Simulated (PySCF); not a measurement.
**singlet SnH2Cl+: levels of theory compared**

We compute a comparison of 3 runs (BCCD(T)/STO-6G, CCSDT(Q)/STO-6G, QCISD(T)/STO-6G) of singlet SnH2Cl+. The job is set up through a Python script.

The results are computed with PySCF 2.14.0.

4 further runs of the same task are left out: 4 set aside as unsound or not needed.

## 1. The system as given

SnH2Cl+ has 4 atoms, charge +1, and is taken as a singlet. SMILES of the parent species: `[Cl][SnH2]`. The coordinates come from a PBE0-D4/def2-TZVP relaxation. That shape belongs to the parent species and isn't relaxed for this state.

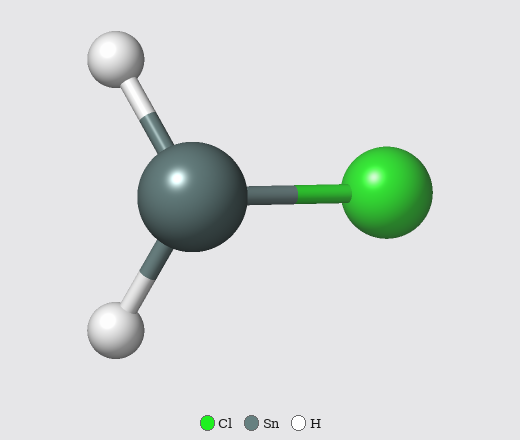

The structure, seen from a chosen angle (chlorine green, tin teal, hydrogen white).

## 2. A single-point energy at BCCD(T)/STO-6G (run 1)

The input, calc.py:

```python
from pyscf import gto, scf, cc
from pyscf.cc.bccd import bccd_kernel_

mol = gto.M(
    atom='''
Cl    -3.557598     0.752867    -1.105490
Sn     0.718096    -0.339395    -0.750410
H      0.779512    -2.834589     1.340950
H      2.164681     2.307356     0.476400
''',
    unit='bohr',
    basis='sto-6g',
    charge=1,
    verbose=4,
    max_memory=1860,
)

hf = scf.RHF(mol)
hf.conv_tol = 1e-10
hf.kernel()
if not hf.converged:
    hf = hf.newton().run(hf.mo_coeff, hf.mo_occ)

mycc = cc.CCSD(hf, frozen=23).run()
mycc = bccd_kernel_(mycc, diis=True)
e_t = mycc.ccsd_t()
energy = mycc.e_tot + e_t
print('E(%s) = %.9f' % ('BCCD(T)', energy))
```

Command:

```
$ OMP_NUM_THREADS=1 python calc.py
```

Log:

```text
PySCF version 2.14.0

[INPUT] num. atoms = 4
[INPUT] num. electrons = 68
[INPUT] charge = 1
[INPUT] spin (= nelec alpha-beta = 2S) = 0
[INPUT] symmetry False subgroup None
[INPUT] Mole.unit = bohr
[INPUT] Symbol           X                Y                Z      unit          X                Y                Z       unit  Magmom
[INPUT]  1 Cl    -1.882599787215   0.398400059254  -0.585000114900 AA   -3.557598000000   0.752867000000  -1.105490000000 Bohr   0.0
[INPUT]  2 Sn     0.380000038453  -0.179600099500  -0.397099870846 AA    0.718096000000  -0.339395000000  -0.750410000000 Bohr   0.0
[INPUT]  3 H      0.412499986039  -1.499999901125   0.709600180983 AA    0.779512000000  -2.834589000000   1.340950000000 Bohr   0.0
[INPUT]  4 H      1.145499854112   1.221000212680   0.252100023282 AA    2.164681000000   2.307356000000   0.476400000000 Bohr   0.0

nuclear repulsion = 228.427557737849
number of shells = 18
number of NR pGTOs = 228
number of NR cGTOs = 38
basis = sto-6g
ecp = {}

[... 39 lines left out ...]
converged SCF energy = -6453.29398795678
[... 12 lines left out ...]
Init t2, MP2 energy = -6453.33719402425  E_corr(MP2) -0.0432060674687772
[... 14 lines left out ...]
CCSD converged
[... 27 lines left out ...]
CCSD converged
[... 25 lines left out ...]
CCSD converged
[... 23 lines left out ...]
CCSD converged
[... 3 lines left out ...]
******** <class 'pyscf.cc.ccsd.CCSD'> ********
CC2 = 0
CCSD nocc = 11, nmo = 15
frozen orbitals 23
max_cycle = 50
direct = 0
conv_tol = 1e-07
conv_tol_normt = 1e-05
diis_space = 6
diis_start_cycle = 0
diis_start_energy_diff = 1e+09
Init E_corr(CCSD) = -0.0675140148959582
cycle = 1  E_corr(CCSD) = -0.0675143764644224  dE = -3.61568464e-07  norm(t1,t2) = 2.04102e-05
cycle = 2  E_corr(CCSD) = -0.0675142804246324  dE = 9.60397901e-08  norm(t1,t2) = 6.20981e-06
CCSD converged
E(CCSD) = -6453.357060159355  E_corr = -0.06751428042463237
BCC iter:    3  E:   -6453.357060159355  dE:    7.964e-08  |t1|:    8.771e-06
CCSD(T) correction = -0.0030971297617448
E(BCCD(T)) = -6453.360157289
```

It took 2.9 s on 1 thread of Arm Neoverse V2, shared host; peak memory 0.11 GiB.

## 3. A single-point energy at CCSDT(Q)/STO-6G (run 2)

The input, run.py:

```python
from pyscf import gto, cc

mol = gto.Mole()
mol.atom = [
    ('Cl', (-1.882600, 0.398400, -0.585000)),
    ('Sn', (0.380000, -0.179600, -0.397100)),
    ('H', (0.412500, -1.500000, 0.709600)),
    ('H', (1.145500, 1.221000, 0.252100)),
]
mol.charge = 1
mol.verbose = 3
mol.basis = 'sto-6g'
mol.max_memory = 1860
mol.build()

mf = mol.RHF()
mf.conv_tol = 1e-10
mf.kernel()
if not mf.converged:
    mf = mf.newton().run(mf.mo_coeff, mf.mo_occ)

mycc = cc.CCSDT(mf, frozen=23)
mycc.kernel()
e_bracket, e_q = mycc.ccsdt_q()
energy = mycc.e_tot + e_q
print('E = %.10f Eh' % energy)
```

Command:

```
$ OMP_NUM_THREADS=1 python run.py
```

Log:

```text
converged SCF energy = -6453.29398795255
_make_eris_incore_RCCSDT

WARN: A large `blksize` is being used, which may cause large memory consumption
      for storing contraction intermediates. If memory is sufficient, consider using
      `pyscf.cc.rccsdt_highm.RCCSDT` instead.

RCCSDT converged
E(RCCSDT) = -6453.361092970266   E_corr = -0.06710501771837445
E_corr(same-spin) = -0.00498871680257565
E_corr(oppo-spin) = -0.0621163009157988
_make_eris_incore_RCCSDT
E = -6453.3612092501 Eh
```

Run time: 5.7 s. Hardware: 1 thread of Arm Neoverse V2, shared host; peak memory 0.13 GiB.

## 4. The energy at QCISD(T)/STO-6G (run 3)

The input, input.py:

```python
from pyscf import gto, cc

mol = gto.M(
    atom=[
    ('Cl', (-1.882600, 0.398400, -0.585000)),
    ('Sn', (0.380000, -0.179600, -0.397100)),
    ('H', (0.412500, -1.500000, 0.709600)),
    ('H', (1.145500, 1.221000, 0.252100)),
],
    basis='sto-6g',
    verbose=3,
    spin=0,
    max_memory=1860,
    charge=1,
)

hf = mol.RHF()
hf.conv_tol = 1e-10
hf.kernel()
if not hf.converged:
    hf = hf.newton().run(hf.mo_coeff, hf.mo_occ)

mycc = cc.QCISD(hf, frozen=23)
mycc.kernel()
e_t = mycc.qcisd_t()
e_tot = mycc.e_tot + e_t
print('E(%s) = %.9f' % ('QCISD(T)', e_tot))
```

Command:

```
$ OMP_NUM_THREADS=1 python input.py
```

Log:

```text
converged SCF energy = -6453.29398795255
E(QCISD) = -6453.359352776616  E_corr = -0.0653648240678491
QCISD(T) correction = -0.00171872714528791
E(QCISD(T)) = -6453.361071504
```

Wall time 2.5 s (1 thread of Arm Neoverse V2, shared host); peak memory 0.12 GiB.

## 5. Overview of the runs

```
run            level   energy (Eh)  correlation energy (mEh)  (T) correction (mEh)  wall time
  1   BCCD(T)/STO-6G  -6453.360157                     -66.2                 -3.10      2.9 s
  2  CCSDT(Q)/STO-6G  -6453.361209                     -67.2                     –      5.7 s
  3  QCISD(T)/STO-6G  -6453.361072                     -67.1                 -1.72      2.5 s
```

## 6. Results

| quantity | value |
| --- | --- |
| run 3: total energy | -6453.36107 Eh |
| run 3: HOMO energy (Hartree–Fock orbitals) | -16.07 eV |
| run 3: LUMO energy (Hartree–Fock orbitals) | -5.96 eV |
| run 3: HOMO–LUMO gap (Hartree–Fock orbitals) | 10.11 eV |
| run 3: correlation energy (23 core orbitals frozen) | -67.1 mEh |
| run 3: (T) correction | -1.72 mEh |
| run 3: T1 diagnostic | 0.023 |

In runs 1, 2, 3 the basis is minimal, so the values are rough. In runs 1, 2, 3 relativity is left out where basis or elements ask for it. All runs together took 11 s, the longest 5.7 s.
